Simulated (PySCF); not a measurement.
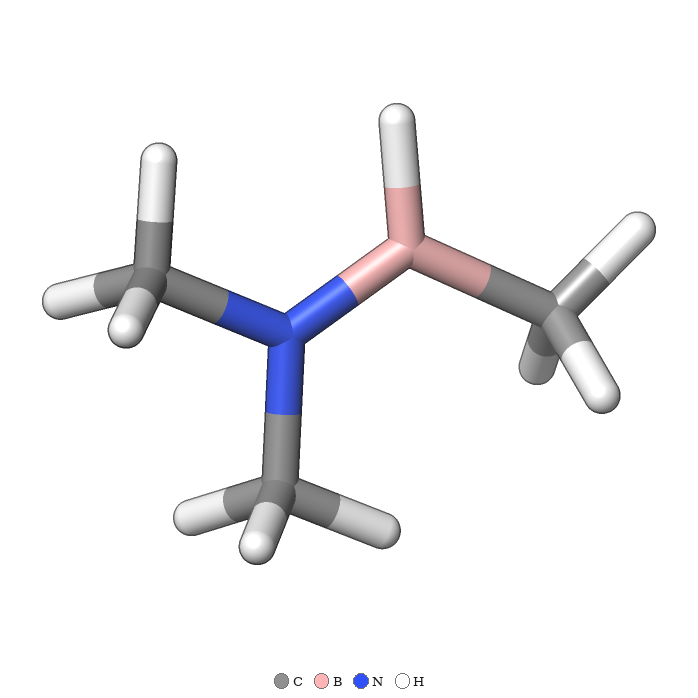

The computed structure is the end point of a GFN2-xTB optimisation. No frequency run is at hand to confirm it as a minimum. Method: PBE0/def2-SVPD, gas phase (PySCF 2.14.0). Excitations: vertical, linear response.

What is the mean static polarisability?

61.7 bohr³.

What is the HOMO–LUMO gap?

7.82 eV.

Give the HOMO energy (Kohn–Sham orbital) at this level.

−7.22 eV.

What is the lowest vertical singlet excitation?

6.63 eV.

The geometry is semi-empirical. Around B such bond lengths and angles can be off by a tenth of an ångström or more and by several degrees, and values that hang on the shape move with them.

Cost: the TDDFT PBE0/def2-SVPD run behind this (15 atoms in its input) took 18 s on one thread of Arm Neoverse V2, with a peak memory of 0.74 GiB. The host was shared with other jobs, which can slow a run.
